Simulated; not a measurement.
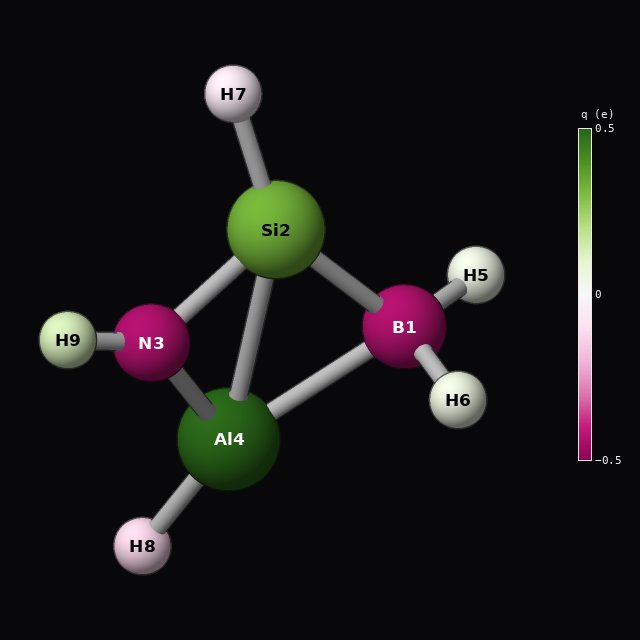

Atoms are coloured by their Mulliken charges. The geometry was computed by an optimisation with PBE-D4/def2-SVP. No frequency run is at hand to confirm it as a minimum. Properties computed with RKS PBE-D4/def2-SVP.

List the Mulliken charges.

| atom | value (e) |
| --- | --- |
| B1 | −0.43 |
| Si2 | 0.32 |
| N3 | −0.43 |
| Al4 | 0.49 |
| H5 | 0.04 |
| H6 | 0.05 |
| H7 | −0.05 |
| H8 | −0.12 |
| H9 | 0.13 |

Mulliken values depend strongly on the basis set and can even reverse the polarity of a bond.

The run behind this (9 atoms in its input) took 24 s on 2 threads of Intel Xeon 6975P-C. The host was shared with other jobs. The program was a development build.
